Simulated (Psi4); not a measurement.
# SiH₃F: field calculation

The run: field calculation of SiH₃F, SMILES [H][Si]([H])([H])F. Method and program: SCS(N)-MP2/cc-pVTZ, UHF, in an applied electric field (Psi4 1.11).

The geometry comes from this level: GFN2-xTB.

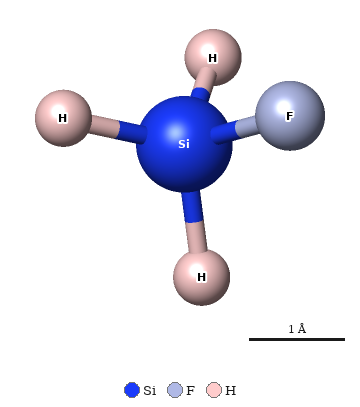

*The structure (ball-and-stick view, seen at a tilt).*

Bond lengths as drawn: F–Si 1.61 Å and H–Si 1.45 Å.

### Input file (fh3si.in)
```
memory 1.6 GB

molecule m {
  0 1
  Si    -0.000700     0.001210    -0.093590
  F      0.010860    -0.019140     1.511980
  H      1.400270     0.011030    -0.482220
  H     -0.709280     1.218920    -0.453380
  H     -0.701150    -1.212020    -0.482790
  units angstrom
  symmetry c1
  no_reorient
  no_com
}

set basis cc-pVTZ
set reference uhf
set freeze_core true
set perturb_h true
set perturb_with dipole
set perturb_dipole [0.001, 0.0, 0.0]

e = energy("scs(n)-mp2")
```

Machine: 1 thread of Intel Xeon (Sapphire Rapids), 16 GiB of memory available, shared host.

Launched with:
```bash
psi4 -n 1 fh3si.in fh3si.out
```

### Output
```
Psi4 1.11 release

   => Loading Basis Set <=

    Name: CC-PVTZ
    Role: ORBITAL
    Keyword: BASIS

         ---------------------------------------------------------
                                   SCF
                              UHF Reference
                        1 Threads,   1525 MiB Core
         ---------------------------------------------------------

  ==> Geometry <==

    Molecular point group: c1
    Full point group: C1

    Geometry (in Angstrom), charge = 0, multiplicity = 1:

       Center              X                  Y                   Z               Mass
    ------------   -----------------  -----------------  -----------------  -----------------
         SI          -0.000700000000     0.001210000000    -0.093590000000    27.976926534650
         F            0.010860000000    -0.019140000000     1.511980000000    18.998403162730
         H            1.400270000000     0.011030000000    -0.482220000000     1.007825032230
         H           -0.709280000000     1.218920000000    -0.453380000000     1.007825032230
         H           -0.701150000000    -1.212020000000    -0.482790000000     1.007825032230

  Running in c1 symmetry.

  Rotational constants: A =      2.82989  B =      0.35610  C =      0.35609 [cm^-1]
  Rotational constants: A =  84837.84076  B =  10675.47346  C =  10675.22561 [MHz]
  Nuclear repulsion =   63.339716000727428

  Charge       = 0
  Multiplicity = 1
  Electrons    = 26
  Nalpha       = 13
  Nbeta        = 13

  ==> Algorithm <==

  SCF Algorithm Type is PK.
  DIIS enabled.
  MOM disabled.
  Fractional occupation disabled.
  Guess Type is SAD.
  Energy threshold   = 1.00e-08
  Density threshold  = 1.00e-08
  Integral threshold = 1.00e-12

  ==> Primary Basis <==

  Basis Set: CC-PVTZ
    Blend: CC-PVTZ
    Number of shells: 40
    Number of basis functions: 106
    Number of Cartesian functions: 119
    Spherical Harmonics?: true
    Max angular momentum: 3

  ==> Integral Setup <==

  Using in-core PK algorithm.
   Calculation information:
      Number of atoms:                   5
      Number of AO shells:              40
      Number of primitives:            110
      Number of atomic orbitals:       119
      Number of basis functions:       106

      Integral cutoff                 1.00e-12
      Number of threads:                 1

  Performing in-core PK
  Using 32165912 doubles for integral storage.
  We computed 335510 shell quartets total.
  Whereas there are 336610 unique shell quartets.

  ==> DiskJK: Disk-Based J/K Matrices <==

    J tasked:                  Yes
    K tasked:                  Yes
    wK tasked:                  No
    Memory [MiB]:             1144
    Schwarz Cutoff:          1E-12

  Perturbing V by 0.001000 mu(x).
  Minimum eigenvalue in the overlap matrix is 2.2096851872E-03.
  Reciprocal condition number of the overlap matrix is 4.3522897692E-04.
    Using symmetric orthogonalization.

  ==> Pre-Iterations <==

  SCF Guess: Superposition of Atomic Densities via on-the-fly atomic UHF (no occupation information).

   -------------------------
    Irrep   Nso     Nmo
   -------------------------
     A        106     106
   -------------------------
    Total     106     106
   -------------------------

  ==> Iterations <==

                        Total Energy        Delta E     RMS |[F,P]|

   @UHF iter SAD:  -389.57294473758191   -3.89573e+02   0.00000e+00
   @UHF iter   1:  -390.17778201373028   -6.04837e-01   3.03452e-03 DIIS/ADIIS
   @UHF iter   2:  -390.21152523698015   -3.37432e-02   1.98172e-03 DIIS/ADIIS
   @UHF iter   3:  -390.22322752242053   -1.17023e-02   2.23477e-04 DIIS/ADIIS
   @UHF iter   4:  -390.22384948698692   -6.21965e-04   4.19471e-05 DIIS
   @UHF iter   5:  -390.22387745807930   -2.79711e-05   8.46980e-06 DIIS
   @UHF iter   6:  -390.22387847075936   -1.01268e-06   1.45131e-06 DIIS
   @UHF iter   7:  -390.22387849206677   -2.13074e-08   2.74418e-07 DIIS
   @UHF iter   8:  -390.22387849298593   -9.19158e-10   7.10695e-08 DIIS
   @UHF iter   9:  -390.22387849304369   -5.77529e-11   1.31246e-08 DIIS
   @UHF iter  10:  -390.22387849304641   -2.72848e-12   2.28355e-09 DIIS
  Energy and wave function converged.

  ==> Post-Iterations <==

   @Spin Contamination Metric:   5.684341886E-14
   @S^2 Expected:                0.000000000E+00
   @S^2 Observed:                5.684341886E-14
   @S   Expected:                0.000000000E+00
   @S   Observed:                0.000000000E+00

    Orbital Energies [Eh]
    ---------------------

    Alpha Occupied:

       1A    -68.813567     2A    -26.272800     3A     -6.159477
       4A     -4.266467     5A     -4.265398     6A     -4.265370
       7A     -1.574845     8A     -0.773265     9A     -0.658919
      10A     -0.658857    11A     -0.634895    12A     -0.497140
      13A     -0.496020

    Alpha Virtual:

      14A      0.114289    15A      0.174716    16A      0.175937
      17A      0.190750    18A      0.292550    19A      0.294762
      20A      0.322817    21A      0.383539    22A      0.383881
      23A      0.422987    24A      0.439165    25A      0.439393
      26A      0.543860    27A      0.653791    28A      0.733660
      29A      0.734116    30A      0.827774    31A      0.920787
      32A      0.940054    33A      0.940361    34A      1.061001
      35A      1.061059    36A      1.112090    37A      1.128707
      38A      1.129125    39A      1.217814    40A      1.217886
      41A      1.218974    42A      1.287035    43A      1.287743
      44A      1.434460    45A      1.466436    46A      1.466538
      47A      1.550023    48A      1.550112    49A      1.609958
      50A      1.624402    51A      1.733791    52A      1.816481
      53A      1.817717    54A      1.982921    55A      2.400708
      56A      2.400801    57A      2.599322    58A      2.600050
      59A      2.756234    60A      2.756357    61A      2.806914
      62A      2.937243    63A      3.111927    64A      3.163958
      65A      3.164395    66A      3.423813    67A      3.534901
      68A      3.535117    69A      3.648735    70A      3.698900
      71A      3.699482    72A      3.849501    73A      3.850471
      74A      3.897466    75A      3.947520    76A      3.948623
      77A      4.005695    78A      4.036770    79A      4.208858
      80A      4.209346    81A      4.291053    82A      4.347515
      83A      4.393340    84A      4.393911    85A      4.497759
      86A      4.497957    87A      4.573519    88A      4.991581
      89A      4.992707    90A      5.255581    91A      5.255607
      92A      5.511016    93A      5.969658    94A      7.409415
      95A      7.411821    96A      7.434404    97A      7.434423
      98A      7.440967    99A      7.440991   100A      7.512948
     101A      8.965753   102A      8.965776   103A      9.228281
     104A      9.228407   105A      9.349207   106A     11.695109

    Beta Occupied:

       1A    -68.813567     2A    -26.272800     3A     -6.159477
       4A     -4.266467     5A     -4.265398     6A     -4.265370
       7A     -1.574845     8A     -0.773265     9A     -0.658919
      10A     -0.658857    11A     -0.634895    12A     -0.497140
      13A     -0.496020

    Beta Virtual:

      14A      0.114289    15A      0.174716    16A      0.175937
      17A      0.190750    18A      0.292550    19A      0.294762
      20A      0.322817    21A      0.383539    22A      0.383881
      23A      0.422987    24A      0.439165    25A      0.439393
      26A      0.543860    27A      0.653791    28A      0.733660
      29A      0.734116    30A      0.827774    31A      0.920787
      32A      0.940054    33A      0.940361    34A      1.061001
      35A      1.061059    36A      1.112090    37A      1.128707
      38A      1.129125    39A      1.217814    40A      1.217886
      41A      1.218974    42A      1.287035    43A      1.287743
      44A      1.434460    45A      1.466436    46A      1.466538
      47A      1.550023    48A      1.550112    49A      1.609958
      50A      1.624402    51A      1.733791    52A      1.816481
      53A      1.817717    54A      1.982921    55A      2.400708
      56A      2.400801    57A      2.599322    58A      2.600050
      59A      2.756234    60A      2.756357    61A      2.806914
      62A      2.937243    63A      3.111927    64A      3.163958
      65A      3.164395    66A      3.423813    67A      3.534901
      68A      3.535117    69A      3.648735    70A      3.698900
      71A      3.699482    72A      3.849501    73A      3.850471
      74A      3.897466    75A      3.947520    76A      3.948623
      77A      4.005695    78A      4.036770    79A      4.208858
      80A      4.209346    81A      4.291053    82A      4.347515
      83A      4.393340    84A      4.393911    85A      4.497759
      86A      4.497957    87A      4.573519    88A      4.991581
      89A      4.992707    90A      5.255581    91A      5.255607
      92A      5.511016    93A      5.969658    94A      7.409415
      95A      7.411821    96A      7.434404    97A      7.434423
      98A      7.440967    99A      7.440991   100A      7.512948
     101A      8.965753   102A      8.965776   103A      9.228281
     104A      9.228407   105A      9.349207   106A     11.695109

    Final Occupation by Irrep:
              A
    DOCC [    13 ]
    SOCC [     0 ]
    NA   [    13 ]
    NB   [    13 ]

  @UHF Final Energy:  -390.22387849304641

   => Energetics <=

    Nuclear Repulsion Energy =             63.3397160007274280
    One-Electron Energy =                -668.4531457747250442
    Two-Electron Energy =                 214.8895512809511672
    Total Energy =                       -390.2238784930464135

  UHF NO Occupations:
  HONO-2 :   11  A 2.0000000
  HONO-1 :   12  A 2.0000000
  HONO-0 :   13  A 2.0000000
  LUNO+0 :   14  A 0.0000000
  LUNO+1 :   15  A 0.0000000
  LUNO+2 :   16  A 0.0000000
  LUNO+3 :   17  A 0.0000000

Computation Completed

Properties will be evaluated at   0.000000,   0.000000,   0.000000 [a0]

Properties computed using the SCF density matrix

 Multipole Moments:

 ------------------------------------------------------------------------------------
     Multipole            Electronic (a.u.)      Nuclear  (a.u.)        Total (a.u.)
 ------------------------------------------------------------------------------------

 L = 1.  Multiply by 2.5417464519 to convert [e a0] to [Debye]
 Dipole X            :         -0.1768013            0.1469829           -0.0298184
 Dipole Y            :          0.2684878           -0.2596295            0.0088583
 Dipole Z            :        -21.2435674           20.5586518           -0.6849156
 Magnitude           :                                                    0.6856216

 ------------------------------------------------------------------------------------

	total time  =          4 seconds =       0.07 minutes
 MINTS: Wrapper to libmints.

   Calculation information:
      Number of threads:                 1
      Number of atoms:                   5
      Number of AO shells:              40
      Number of SO shells:              40
      Number of primitives:            110
      Number of atomic orbitals:       119
      Number of basis functions:       106

      Number of irreps:                  1
      Integral cutoff                 1.00e-12
      Number of functions per irrep: [ 106 ]

 OEINTS: Overlap, kinetic, potential, dipole, and quadrupole integrals
         stored in file 35.

      Computing two-electron integrals...done
      Computed 15621583 non-zero two-electron integrals.
        Stored in file 33.

  Module OCC Options:
  ----------------------------------------------------------------------------
  ACTIVE                        => (empty)
  BASIS_RELATIVISTIC            => (empty)
  BENCH                         => (empty)
  CACHELEVEL                    => (empty)
  CCL_ENERGY                    => (empty)
  CC_MAXITER                    => (empty)
  CC_TYPE                       => (empty)
  CEPA_OS_SCALE                 => (empty)
  CEPA_SOS_SCALE                => (empty)
  CEPA_SS_SCALE                 => (empty)
  CEPA_TYPE                     => (empty)
  CI_TYPE                       => (empty)
  CUBEPROP_BASIS_FUNCTIONS      => (empty)
  CUBEPROP_FILEPATH             => (empty)
  CUBEPROP_ISOCONTOUR_THRESHOLD => (empty)
  CUBEPROP_ORBITALS             => (empty)
  CUBEPROP_TASKS                => (empty)
  CUBIC_BASIS_TOLERANCE         => (empty)
  CUBIC_BLOCK_MAX_POINTS        => (empty)
  CUBIC_GRID_OVERAGE            => (empty)
  CUBIC_GRID_SPACING            => (empty)
  CUTOFF                        => (empty)
  DDX                           => (empty)
  DEBUG                         => (empty)
  DERTYPE                       => (empty)
  DF_BASIS_CC                   => (empty)
  DIE_IF_NOT_CONVERGED          => (empty)
  DIIS_MAX_VECS                 => (empty)
  DIIS_MIN_VECS                 => (empty)
  DKH_ORDER                     => (empty)
  DOCC                          => (empty)
  DO_DIIS                       => (empty)
  DO_LEVEL_SHIFT                => (empty)
  DO_SCS                        => (empty)
  DO_SOS                        => (empty)
  E3_SCALE                      => (empty)
  EA_POLES                      => (empty)
  EKT_EA                        => (empty)
  EKT_IP                        => (empty)
  EP_EA_POLES                   => (empty)
  EP_IP_POLES                   => (empty)
  EP_MAXITER                    => (empty)
  EXTERNAL_POTENTIAL_SYMMETRY   => (empty)
  E_CONVERGENCE                 => 1e-06           !
  FREEZE_CORE                   => TRUE            !
  FREEZE_CORE_POLICY            => (empty)
  FROZEN_DOCC                   => (empty)
  FROZEN_UOCC                   => (empty)
  INTEGRAL_PACKAGE              => (empty)
  IP_POLES                      => (empty)
  LEVEL_SHIFT                   => (empty)
  LITERAL_CFOUR                 => (empty)
  LS_THC_BASIS_TOLERANCE        => (empty)
  LS_THC_DF                     => (empty)
  LS_THC_PRUNING_SCHEME         => (empty)
  LS_THC_RADIAL_POINTS          => (empty)
  LS_THC_SPHERICAL_POINTS       => (empty)
  LS_THC_S_EPSILON              => (empty)
  LS_THC_WEIGHTS_TOLERANCE      => (empty)
  MAT_NUM_COLUMN_PRINT          => (empty)
  MAX_MOGRAD_CONVERGENCE        => (empty)
  MAX_RADIAL_MOMENT             => (empty)
  MBIS_D_CONVERGENCE            => (empty)
  MBIS_MAXITER                  => (empty)
  MBIS_PRUNING_SCHEME           => (empty)
  MBIS_RADIAL_POINTS            => (empty)
  MBIS_SPHERICAL_POINTS         => (empty)
  MOGRAD_DAMPING                => (empty)
  MOLDEN_WITH_VIRTUAL           => (empty)
  MO_MAXITER                    => (empty)
  MO_READ                       => (empty)
  MO_STEP_MAX                   => (empty)
  MO_WRITE                      => (empty)
  MP2_OS_SCALE                  => (empty)
  MP2_SOS_SCALE                 => (empty)
  MP2_SOS_SCALE2                => (empty)
  MP2_SS_SCALE                  => (empty)
  MP2_TYPE                      => (empty)
  MP_TYPE                       => (empty)
  NAT_ORBS                      => (empty)
  NUM_FROZEN_DOCC               => (empty)
  NUM_FROZEN_UOCC               => (empty)
  NUM_GPUS                      => (empty)
  OCC_ORBS_PRINT                => (empty)
  OEPROP                        => (empty)
  OPT_METHOD                    => (empty)
  ORBITAL_OPTIMIZER_PACKAGE     => (empty)
  ORB_OPT                       => FALSE           !
  ORB_RESP_SOLVER               => (empty)
  ORTH_TYPE                     => (empty)
  OS_SCALE                      => (empty)
  PARENT_SYMMETRY               => (empty)
  PCG_BETA_TYPE                 => (empty)
  PCG_CONVERGENCE               => (empty)
  PCG_MAXITER                   => (empty)
  PCM                           => (empty)
  PE                            => (empty)
  PRINT                         => (empty)
  PRINT_NOONS                   => (empty)
  PROPERTIES                    => (empty)
  PROPERTIES_ORIGIN             => (empty)
  PUREAM                        => (empty)
  QC_MODULE                     => (empty)
  RAS1                          => (empty)
  RAS2                          => (empty)
  RAS3                          => (empty)
  RAS4                          => (empty)
  RELATIVISTIC                  => (empty)
  RELAXED                       => (empty)
  REMP_A                        => (empty)
  RESTRICTED_DOCC               => (empty)
  RESTRICTED_UOCC               => (empty)
  RMS_MOGRAD_CONVERGENCE        => (empty)
  R_CONVERGENCE                 => (empty)
  SCF_TYPE                      => (empty)
  SCREENING                     => (empty)
  SCS_TYPE                      => (empty)
  SOCC                          => (empty)
  SOS_TYPE                      => (empty)
  SPIN_SCALE_TYPE               => SCSN            !
  SS_SCALE                      => (empty)
  SYMMETRIZE                    => (empty)
  TPDM_ABCD_TYPE                => (empty)
  WFN                           => (empty)
  WFN_TYPE                      => OMP2            !
  WRITER_FILE_LABEL             => (empty)
  ZORA_BASIS_TOLERANCE          => (empty)
  ZORA_NR_DEBUG                 => (empty)
  ZORA_PRUNING_SCHEME           => (empty)
  ZORA_RADIAL_POINTS            => (empty)
  ZORA_SPHERICAL_POINTS         => (empty)

 ==============================================================================
 ==============================================================================
 ==============================================================================

                             MP2

 ==============================================================================
 ==============================================================================
 ==============================================================================

	MO spaces per irreps...

	IRREP   FC   AOCC  BOCC  AVIR    BVIR  FV
	==========================================
	   A     6     7     7    93     93     0
	==========================================

	Computing MP2 energy using SCF MOs (Canonical MP2)...
	==============================================================================
	Nuclear Repulsion Energy (a.u.)    :    63.33971600072743
	SCF Energy (a.u.)                  :  -390.22387849304641
	REF Energy (a.u.)                  :  -390.22387849304641
	Alpha-Alpha Contribution (a.u.)    :    -0.04181054376673
	Alpha-Beta Contribution (a.u.)     :    -0.30022884718731
	Beta-Beta Contribution (a.u.)      :    -0.04181054376673
	Scaled_SS Correlation Energy (a.u.):    -0.02787369584449
	Scaled_OS Correlation Energy (a.u.):    -0.36027461662477
	SCS-MP2 Total Energy (a.u.)        :  -390.61202680551571
	SOS-MP2 Total Energy (a.u.)        :  -390.58415310967121
	SCSN-MP2 Total Energy (a.u.)       :  -390.37105160710530
	SCS-MP2-VDW Total Energy (a.u.)    :  -390.64998196121286
	SOS-PI-MP2 Total Energy (a.u.)     :  -390.64419887910867
	MP2 Correlation Energy (a.u.)      :    -0.38384993472076
	MP2 Total Energy (a.u.)            :  -390.60772842776720
	==============================================================================

	total time  =          3 seconds =       0.05 minutes

    Psi4 run time: 0:00:08.89
```

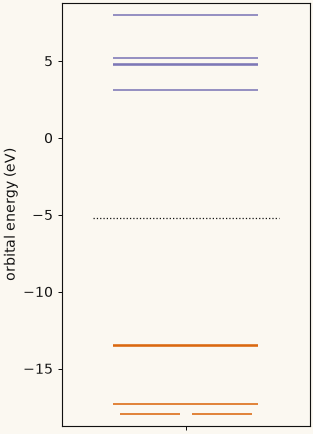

*Orbital energies near the frontier (SCF reference); the dotted line parts filled from empty levels, and levels within 0.02 eV of each other stand side by side.*

Highest filled −13.50 eV, lowest empty 3.11 eV, 16.61 eV apart.

### Summary

| quantity | value |
| --- | --- |
| outcome | converged |
| total energy | −390.371052 hartree |
| SCF energy | −390.223878 hartree |
| MP2 energy | −390.607728 hartree |
| correlation energy | −0.147173 hartree |
| basis functions | 106 |
| HOMO of the SCF reference | −13.50 eV |
| LUMO of the SCF reference | 3.11 eV |
| wall time | 9.9 s |
| peak memory | 0.7 GiB |
